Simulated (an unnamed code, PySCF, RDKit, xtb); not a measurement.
# Which structure has the formula NaSnH2SeOF?, part 2 of 2

Task: start from the formula NaSnH2SeOF, draw up candidate structures, narrow them down in stages, and characterise the one that lies lowest at 298.15 K.

xtb, the unnamed code and PySCF; isolated molecules. Earlier steps stand in the parts before.

## (10) c061a at MP2/def2-TZVPP

Contents of input.yaml:

```yaml
crystal:
  periodic: [false, false, false]
  atoms:
    - {symbol: F, position_ang: [-2.192998, -0.326679, -1.324822]}
    - {symbol: Na, position_ang: [-1.232948, 1.528810, -1.783841]}
    - {symbol: O, position_ang: [-0.683386, 1.299093, 0.337739]}
    - {symbol: Se, position_ang: [1.080829, -0.281633, -1.871975]}
    - {symbol: Sn, position_ang: [-0.741219, -0.790139, 0.078139]}
    - {symbol: H, position_ang: [-0.960461, 1.587268, 1.213401]}
    - {symbol: H, position_ang: [0.516806, -1.313640, -2.757239]}
basis:
  gaussian: {orbitals: def2-TZVPP}
correlation: {method: mp2, frozen_orbitals: {Se: 9, O: 1, F: 1, Sn: 4, H: 0, Na: 1}}
```

Started as:

```sh
dft run input.yaml --threads 2 --pin off --max-ram 4350MiB --events-out events.jsonl --progress --plain --runs-dir runs
```

Standard output, cut to the lines that bear on the results:

```text
Warning: RAYON_NUM_THREADS=2 ignored (pool sized by the plan → 2); use --threads N
Functional definition: HF
  name "HF"
[...]
1649 factors; integrals over basis functions are off by at most 7.7e-4 eV
[...]
mean field -80294.89814244 eV, -2950.7830808979 hartree, gradient 2.5e-6 eV, S^2 0.000000; 0 other end points of the search recorded, 0 dependent functions left out
16 core orbitals not correlated: weight in the atoms' cores, before any rotation towards them, 1.000 or more for the frozen orbitals, at most 0.000 for the correlated occupied ones
reference -80294.89814244 eV, -2950.7830808979 hartree; 27, 27 occupied and 177, 177 virtual orbitals, 1649 factors
second order -34.49761462 eV of doubles, -0.00000000 eV of singles
Total energy: -80329.39575706 eV, -2952.0508448519 hartree
```

Run time: 17 s. Hardware: 2 threads of Intel Xeon at 2.50GHz (Skylake/Cascade Lake), shared host; peak memory 0.65 GiB.

## (11) c307a at CCSD(T)/def2-SVP

Contents of input.yaml:

```yaml
basis:
  gaussian: {orbitals: def2-SVP}
crystal:
  periodic: [false, false, false]
  atoms:
    - {symbol: F, position_ang: [0.558919, 1.124560, -2.310647]}
    - {symbol: Na, position_ang: [1.063441, -0.184875, -0.691661]}
    - {symbol: O, position_ang: [-0.919776, -0.970476, -1.250342]}
    - {symbol: Se, position_ang: [-0.726138, 1.732769, 0.643530]}
    - {symbol: Sn, position_ang: [-1.456456, 0.973029, -1.869062]}
    - {symbol: H, position_ang: [-1.304171, -1.663825, -1.797071]}
    - {symbol: H, position_ang: [-1.545098, 0.651073, 1.214439]}
correlation: {method: ccsd_t, frozen_orbitals: {Se: 9, O: 1, F: 1, Sn: 4, H: 0, Na: 1}}
```

Started as:

```sh
dft run input.yaml --threads 2 --pin off --max-ram 4350MiB --events-out events.jsonl --progress --plain --runs-dir runs
```

Standard output, cut to the lines that bear on the results:

```text
Warning: RAYON_NUM_THREADS=2 ignored (pool sized by the plan → 2); use --threads N
[... 2 set-up lines as earlier in the session ...]
[...]
1147 factors; integrals over basis functions are off by at most 6.9e-4 eV
[...]
mean field -80278.98828406 eV, -2950.1984043867 hartree, gradient 2.4e-6 eV, S^2 0.000000; 0 other end points of the search recorded, 0 dependent functions left out
16 core orbitals not correlated: weight in the atoms' cores, before any rotation towards them, 1.000 or more for the frozen orbitals, at most 0.000 for the correlated occupied ones
reference -80278.98828406 eV, -2950.1984043867 hartree; 27, 27 occupied and 68, 68 virtual orbitals, 1147 factors
second order -19.77797767 eV of doubles, -0.00000000 eV of singles
cycle   1  -19.66024367 eV  change    1.2e-1 eV  update   1.2e-1
[...]
cycle   9  -20.26161413 eV  change   -2.2e-5 eV  update   3.2e-5
perturbative correction -0.47701921 eV, -0.0175301325 hartree
Total energy: -80299.72691740 eV, -2950.9605351047 hartree
```

Run time: 40 s. Hardware: 2 threads of Intel Xeon at 2.50GHz (Skylake/Cascade Lake), shared host; peak memory 0.63 GiB.

## (12) Putting it together

Energies in kcal/mol from c061a; G adds the thermal terms to the CCSD(T)/def2-SVP + MP2/def2-TZVPP - MP2/def2-SVP energy.

| label | SMILES | spin | PBE0-D3(BJ)/def2-SVP | HF/def2-SVP | MP2/def2-SVP | CCSD(T)/def2-SVP + MP2/def2-TZVPP - MP2/def2-SVP | G | share at equilibrium | T1 |
| --- | --- | --- | --- | --- | --- | --- | --- | --- | --- |
| c061a | [OH]1[Na]2[F][Sn]1[SeH]2 ‡ | singlet | 0.0 | 0.0 | 0.0 | 0.0 | 0.0 | 62.9 % | 0.011 |
| c307a | [OH]1[Na]2[F][Sn]1[SeH]2 ‡ | singlet | 0.4 | 0.5 | 0.4 | 0.4 | 0.3 | 37.1 % | 0.011 |

‡ marks the bonded skeleton alone, with all bonds drawn single: no Lewis structure was assigned that passes a check against the bond lengths.

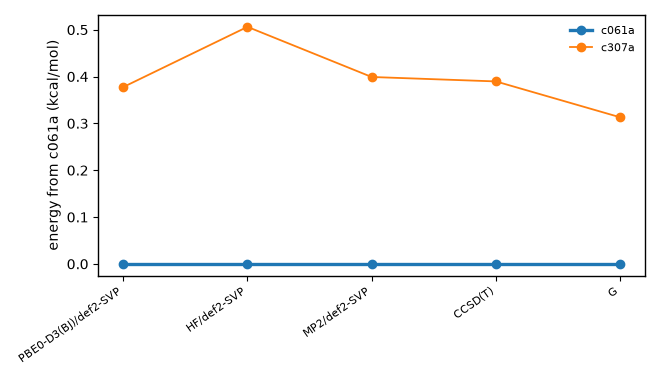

The finalists at each level, measured from c061a.

Lowest found: c061a, `[OH]1[Na]2[F][Sn]1[SeH]2` ‡, a singlet of point group C1. Bond lengths: F1–Na2 2.139 Å, Na2–O3 2.204 Å, Na2–Se4 2.939 Å, F1–Sn5 2.071 Å, O3–Sn5 2.106 Å, Se4–Sn5 2.717 Å, O3–H6 0.963 Å, Se4–H7 1.472 Å. Some angles: F1–Na2–O3 79.3°, F1–Na2–Se4 79.9°, O3–Na2–Se4 76.6°, Na2–F1–Sn5 91.4°, Na2–O3–Sn5 88.7°, Na2–Se4–Sn5 64.3°.

```xyz
7

F    -2.1930   -0.3267   -1.3248
Na   -1.2329    1.5288   -1.7838
O    -0.6834    1.2991    0.3377
Se    1.0808   -0.2816   -1.8720
Sn   -0.7412   -0.7901    0.0781
H    -0.9605    1.5873    1.2134
H     0.5168   -1.3136   -2.7572
```

‡ marks the bonded skeleton alone, with all bonds drawn single: no Lewis structure was assigned that passes a check against the bond lengths.

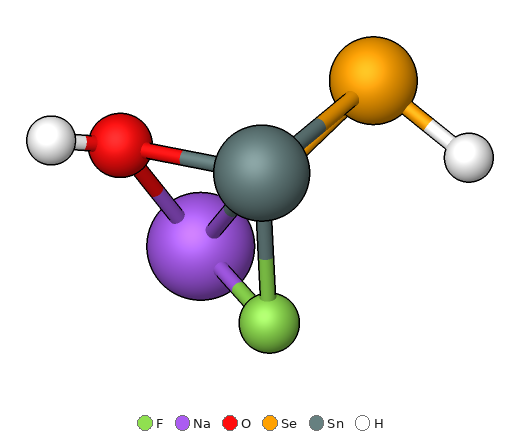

The lowest structure found, seen from a chosen angle (fluorine green, sodium purple, oxygen red, selenium orange, tin teal, hydrogen white).

## (13) Density, orbitals and dipole (PBE0/def2-TZVPD)

Contents of input.yaml:

```yaml
crystal:
  periodic: [false, false, false]
  atoms:
    - {symbol: F, position_ang: [-2.192998, -0.326679, -1.324822]}
    - {symbol: Na, position_ang: [-1.232948, 1.528810, -1.783841]}
    - {symbol: O, position_ang: [-0.683386, 1.299093, 0.337739]}
    - {symbol: Se, position_ang: [1.080829, -0.281633, -1.871975]}
    - {symbol: Sn, position_ang: [-0.741219, -0.790139, 0.078139]}
    - {symbol: H, position_ang: [-0.960461, 1.587268, 1.213401]}
    - {symbol: H, position_ang: [0.516806, -1.313640, -2.757239]}
basis:
  gaussian: {orbitals: def2-TZVPD}
hamiltonian: {xc: {name: PBE0}}
output: {forces: true, orbitals: {seedname: orbitals}}
```

Started as:

```sh
dft run input.yaml --threads 2 --pin off --max-ram 4350MiB --events-out events.jsonl --progress --plain --runs-dir runs
```

Standard output, cut to the lines that bear on the results:

```text
Warning: RAYON_NUM_THREADS=2 ignored (pool sized by the plan → 2); use --threads N
[... 2 set-up lines as earlier in the session ...]
[...]
1754 factors; their error is unknown
[...]
mean field -80386.24398778 eV, -2954.1399787979 hartree, gradient 1.9e-5 eV, S^2 0.000000; 0 other end points of the search recorded, 0 dependent functions left out
[...]
reference -80386.24403792 eV, -2954.1399806403 hartree; 43, 43 occupied and 203, 203 virtual orbitals, 1754 factors
[...]
Atom 2 at    -0.683386     1.299093     0.337739 Å, force    -0.029128    -0.187627     0.288461 eV/Å
Atom 3 at     1.080829    -0.281633    -1.871975 Å, force    -0.079805    -0.058915     0.038325 eV/Å
Atom 4 at    -0.741219    -0.790139     0.078139 Å, force    -0.031017     0.325635    -0.170607 eV/Å
Atom 5 at    -0.960461     1.587268     1.213401 Å, force     0.067786    -0.057310    -0.179160 eV/Å
Atom 6 at     0.516806    -1.313640    -2.757239 Å, force     0.020079     0.036797     0.041076 eV/Å
Dipole moment:    -0.434706     0.696515    -0.052966 e Å
```

Run time: 27 s. Hardware: 2 threads of Intel Xeon at 2.50GHz (Skylake/Cascade Lake), shared host; peak memory 1 GiB.

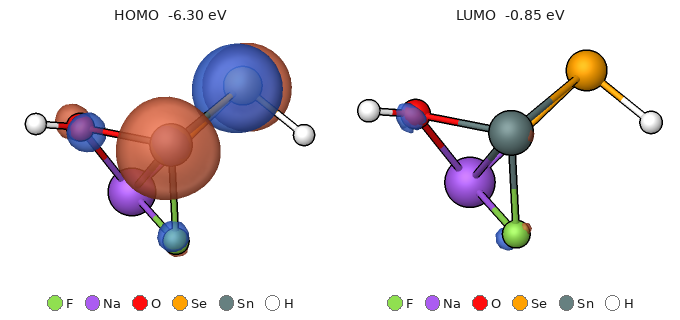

Frontier orbitals of this run, surfaces at ±0.2 Å^-3/2.

## (14) Frequencies after a tight-binding relaxation (GFN2-xTB)

Contents of start.xyz:

```xyz
7
c061a
F     -2.192998    -0.326679    -1.324822
Na    -1.232948     1.528810    -1.783841
O     -0.683386     1.299093     0.337739
Se     1.080829    -0.281633    -1.871975
Sn    -0.741219    -0.790139     0.078139
H     -0.960461     1.587268     1.213401
H      0.516806    -1.313640    -2.757239
```

Started as:

```sh
xtb start.xyz --gfn 2 --ohess tight
```

Standard output, cut to the lines that bear on the results:

```text
[...]
         ::                     SUMMARY                     ::
         :::::::::::::::::::::::::::::::::::::::::::::::::::::
         :: total energy             -15.520649730175 Eh    ::
         :: gradient norm              0.000419591378 Eh/a0 ::
         :: HOMO-LUMO gap              2.307481613965 eV    ::
         ::.................................................::
         :: SCC energy               -15.553547263825 Eh    ::
         :: -> isotropic ES            0.119634121759 Eh    ::
         :: -> anisotropic ES         -0.002409546795 Eh    ::
         :: -> anisotropic XC          0.002147193083 Eh    ::
         :: -> dispersion             -0.004922874218 Eh    ::
         :: repulsion energy           0.032897533650 Eh    ::
         :: add. restraining           0.000000000000 Eh    ::
         :: total charge               0.000000000000 e     ::
         :::::::::::::::::::::::::::::::::::::::::::::::::::::
[...]
          | TOTAL ENERGY              -15.520649730166 Eh   |
          | TOTAL ENTHALPY            -15.489710487987 Eh   |
          | TOTAL FREE ENERGY         -15.537032763688 Eh   |
          | GRADIENT NORM               0.000419536502 Eh/α |
[...]
```

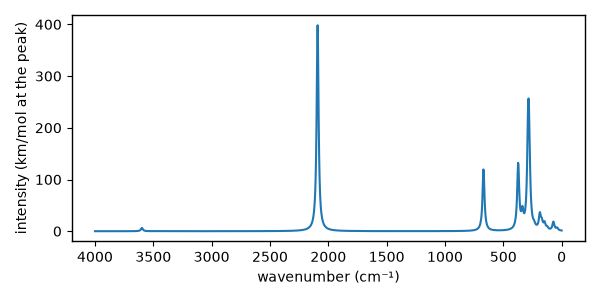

Harmonic infrared spectrum, unscaled, lines broadened by 10 cm⁻¹.

## (15) Electronic excitations (TD-PBE0/def2-SVPD)

An in-house driver calls PySCF's response routines at TD-PBE0/def2-SVPD; it has no typed input.

Standard output:

```text
coarse grid: 36896 points
cycle   1  E = -2949.6623334331  dE = -2.018e+01  |g| = 3.401e+00  |ddm| = 1.294e+01
cycle   2  E = -2847.5807615635  dE =  1.021e+02  |g| = 1.088e+01  |ddm| = 7.427e+01
cycle   3  E = -2953.2508568156  dE = -1.057e+02  |g| = 1.186e+00  |ddm| = 7.380e+01
cycle   4  E = -2952.9044106545  dE =  3.464e-01  |g| = 1.714e+00  |ddm| = 3.211e+00
cycle   5  E = -2953.5745461446  dE = -6.701e-01  |g| = 1.846e-01  |ddm| = 1.768e+00
cycle   6  E = -2953.5808763576  dE = -6.330e-03  |g| = 1.210e-01  |ddm| = 4.172e-01
cycle   7  E = -2953.5832546030  dE = -2.378e-03  |g| = 3.567e-02  |ddm| = 1.750e-01
cycle   8  E = -2953.5834873101  dE = -2.327e-04  |g| = 1.493e-02  |ddm| = 4.101e-02
cycle   9  E = -2953.5835282035  dE = -4.089e-05  |g| = 2.892e-03  |ddm| = 1.537e-02
cycle  10  E = -2953.5835300672  dE = -1.864e-06  |g| = 8.848e-04  |ddm| = 5.710e-03
final grid: 71992 points
cycle  11  E = -2953.5837813982  dE = -2.766e-07  |g| = 1.038e-03  |ddm| = 4.322e-03
cycle  12  E = -2953.5837812246  dE =  1.736e-07  |g| = 1.360e-03  |ddm| = 3.209e-03
cycle  13  E = -2953.5837817359  dE = -5.112e-07  |g| = 2.819e-04  |ddm| = 1.768e-03
cycle  14  E = -2953.5837817527  dE = -1.687e-08  |g| = 2.833e-05  |ddm| = 2.815e-04
cycle  15  E = -2953.5837817529  dE = -1.783e-10  |g| = 1.026e-05  |ddm| = 3.900e-05
converged SCF energy = -2953.5837817529

Static polarisability (au): isotropic 92.136, principal 75.388 85.871 115.149

Singlet excitations
state   eV       nm        f      main configurations
  1   4.6389    267.3   0.05579   H->L 0.63, H->L+1 0.19, H->L+2 0.11
  2   4.7501    261.0   0.04029   H-1->L+1 0.32, H-1->L 0.25, H->L+1 0.21
  3   4.7896    258.9   0.09429   H->L+1 0.42, H-1->L 0.29, H->L 0.12
  4   4.9063    252.7   0.04483   H->L+2 0.34, H-1->L 0.33, H-1->L+1 0.24
  5   5.0857    243.8   0.02919   H-1->L+2 0.93
  6   5.2114    237.9   0.26379   H->L+2 0.37, H-1->L+1 0.29, H->L+1 0.13
  7   5.5716    222.5   0.01610   H->L+3 0.69, H-1->L+3 0.16
  8   5.8139    213.3   0.00467   H-1->L+3 0.62, H->L+3 0.13, H->L+4 0.09

Triplet excitations (Tamm-Dancoff, eV): 3.7822 4.0115 4.5425
```

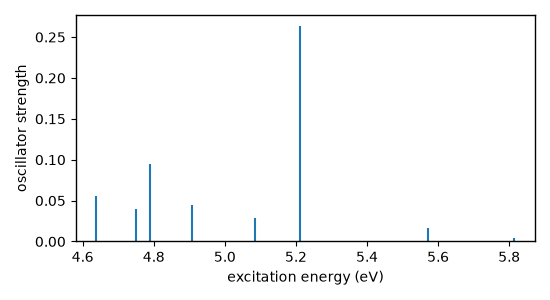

Vertical excitations as sticks.

The roots found:

| excited state | energy (eV) | strength |
| --- | --- | --- |
| 1 | 4.639 | 0.0558 |
| 2 | 4.750 | 0.0403 |
| 3 | 4.790 | 0.0943 |
| 4 | 4.906 | 0.0448 |
| 5 | 5.086 | 0.0292 |
| 6 | 5.211 | 0.2638 |
| 7 | 5.572 | 0.0161 |
| 8 | 5.814 | 0.0047 |

## (16) The cation at the same geometry (PBE0/def2-TZVPD)

Edit input.yaml of step 13 so:

```diff
@@ -11,4 +11,9 @@
 basis:
-  gaussian: {orbitals: def2-TZVPD}
-hamiltonian: {xc: {name: PBE0}}
-output: {forces: true, orbitals: {seedname: orbitals}}
+  gaussian:
+    orbitals: def2-TZVPD
+total_charge: 1
+magnetization:
+  spin_polarized: true
+  initial_magnetization: 1
+hamiltonian:
+  xc: {name: PBE0}
```

Started as:

```sh
dft run input.yaml --threads 2 --pin off --max-ram 4350MiB --events-out events.jsonl --progress --plain --runs-dir runs
```

Standard output, cut to the lines that bear on the results:

```text
Warning: RAYON_NUM_THREADS=2 ignored (pool sized by the plan → 2); use --threads N
[... 2 set-up lines as earlier in the session ...]
[...]
1754 factors; their error is unknown
[...]
mean field -80378.09742882 eV, -2953.8405982779 hartree, gradient 9.2e-6 eV, S^2 0.763906; 2 other end points of the search recorded, 0 dependent functions left out
reference -80378.09747467 eV, -2953.8405999628 hartree; 43, 42 occupied and 203, 204 virtual orbitals, 1754 factors
Total energy: -80378.09747467 eV, -2953.8405999628 hartree
```

Run time: 71 s. Hardware: 2 threads of Intel Xeon at 2.50GHz (Skylake/Cascade Lake), shared host; peak memory 1.4 GiB.

Difference from the parent: 8.15 eV.

## (17) The anion at the same geometry (PBE0/def2-TZVPD)

Contents of input.yaml:

```yaml
crystal:
  periodic: [false, false, false]
  atoms:
    - symbol: F
      position_ang: [-2.192998, -0.326679, -1.324822]
    - symbol: Na
      position_ang: [-1.232948, 1.528810, -1.783841]
    - symbol: O
      position_ang: [-0.683386, 1.299093, 0.337739]
    - symbol: Se
      position_ang: [1.080829, -0.281633, -1.871975]
    - symbol: Sn
      position_ang: [-0.741219, -0.790139, 0.078139]
    - symbol: H
      position_ang: [-0.960461, 1.587268, 1.213401]
    - symbol: H
      position_ang: [0.516806, -1.313640, -2.757239]
basis:
  gaussian:
    orbitals: def2-TZVPD
magnetization:
  spin_polarized: true
  initial_magnetization: 1
hamiltonian:
  xc: {name: PBE0}
total_charge: -1
scf:
  lower_state_search: "off"
```

Started as:

```sh
dft run input.yaml --threads 2 --pin off --max-ram 4350MiB --events-out events.jsonl --progress --plain --runs-dir runs
```

Standard output, cut to the lines that bear on the results:

```text
Warning: RAYON_NUM_THREADS=2 ignored (pool sized by the plan → 2); use --threads N
[... 2 set-up lines as earlier in the session ...]
[...]
1754 factors; their error is unknown
[...]
mean field -80386.40106560 eV, -2954.1457513012 hartree, gradient 9.9e-6 eV, S^2 0.750088; 0 other end points of the search recorded, 0 dependent functions left out
reference -80386.40112682 eV, -2954.1457535509 hartree; 44, 43 occupied and 202, 203 virtual orbitals, 1754 factors
Total energy: -80386.40112682 eV, -2954.1457535509 hartree
Checks for a lower state left out: stability, starts, cluster_reference, orbital_swaps, neighbouring_geometries, increment
```

It took 29 s on 2 threads of Intel Xeon at 2.50GHz (Skylake/Cascade Lake), shared host; peak memory 1.1 GiB.

Parent less the species with the added electron: 0.16 eV.

## (18) The triplet at the same geometry (PBE0/def2-TZVPD)

Contents of input.yaml:

```yaml
crystal:
  periodic: [false, false, false]
  atoms:
    - {symbol: F, position_ang: [-2.192998, -0.326679, -1.324822]}
    - {symbol: Na, position_ang: [-1.232948, 1.528810, -1.783841]}
    - {symbol: O, position_ang: [-0.683386, 1.299093, 0.337739]}
    - {symbol: Se, position_ang: [1.080829, -0.281633, -1.871975]}
    - {symbol: Sn, position_ang: [-0.741219, -0.790139, 0.078139]}
    - {symbol: H, position_ang: [-0.960461, 1.587268, 1.213401]}
    - {symbol: H, position_ang: [0.516806, -1.313640, -2.757239]}
basis:
  gaussian: {orbitals: def2-TZVPD}
magnetization: {spin_polarized: true, initial_magnetization: 2}
hamiltonian: {xc: {name: PBE0}}
```

Started as:

```sh
dft run input.yaml --threads 2 --pin off --max-ram 4350MiB --events-out events.jsonl --progress --plain --runs-dir runs
```

Standard output, cut to the lines that bear on the results:

```text
Warning: RAYON_NUM_THREADS=2 ignored (pool sized by the plan → 2); use --threads N
[... 2 set-up lines as earlier in the session ...]
[...]
1754 factors; their error is unknown
[...]
mean field -80382.46371569 eV, -2954.0010563607 hartree, gradient 1.3e-5 eV, S^2 2.008721; 8 other end points of the search recorded, 0 dependent functions left out
reference -80382.46379506 eV, -2954.0010592776 hartree; 44, 42 occupied and 202, 204 virtual orbitals, 1754 factors
Total energy: -80382.46379506 eV, -2954.0010592776 hartree
```

Wall time 2.8 min (2 threads of Intel Xeon at 2.50GHz (Skylake/Cascade Lake), shared host); peak memory 1.9 GiB.

It lies 3.78 eV above the singlet.

## (19) What came out

What follows sums up all 2 parts.

| quantity | value |
| --- | --- |
| lowest structure found | [OH]1[Na]2[F][Sn]1[SeH]2 ‡, singlet, C1 |
| next finalist | [OH]1[Na]2[F][Sn]1[SeH]2 ‡, singlet, 0.3 kcal/mol higher in G |
| share at equilibrium, among the finalists | 62.9 % |
| funnel | 60 starts, 41 minima at GFN2-xTB, 9 screening runs, 5 relaxed, 2 ranked |
| harmonic wavenumbers, lowest and highest (PBE0-D3(BJ)/def2-SVP) | 102 and 3914 cm⁻¹ |
| rotational constants, same geometry | 0.06327, 0.03662, 0.02902 cm⁻¹ |
| dipole moment (PBE0/def2-TZVPD) | 3.95 D |
| HOMO energy (PBE0/def2-TZVPD) | -6.30 eV |
| LUMO energy (PBE0/def2-TZVPD) | -0.85 eV |
| HOMO–LUMO gap (PBE0/def2-TZVPD) | 5.46 eV |
| lowest excitation (TD-PBE0/def2-SVPD) | 4.64 eV (f = 0.056) |
| strongest of the states computed, same level | 5.21 eV (f = 0.264) |
| lowest triplet excitation, same level, Tamm-Dancoff | 3.78 eV |
| vertical ionisation energy | 8.15 eV |
| vertical electron affinity | 0.16 eV |
| vertical triplet less singlet | +3.78 eV |

In words: The search ends on `[OH]1[Na]2[F][Sn]1[SeH]2` ‡. The next finalist is drawn with the same bonds, or is the same ion pair with the metal elsewhere. At 0.3 kcal/mol the two aren't resolved. PBE0-D3(BJ)/def2-SVP, HF/def2-SVP and MP2/def2-SVP already put its bonding pattern lowest among the structures in one piece. Spin-orbit coupling, which matters for elements this heavy, is left out. 2 minima inside the window were never screened. Lowest found is not proven lowest: the search is finite, and each finalist counts with one conformer. Patterns outside the rules of the enumeration were met only by chance. Bonds to the alkali or alkaline-earth atom are largely ionic, and its place along soft bends is ill-defined.

‡ marks the bonded skeleton alone, with all bonds drawn single: no Lewis structure was assigned that passes a check against the bond lengths.
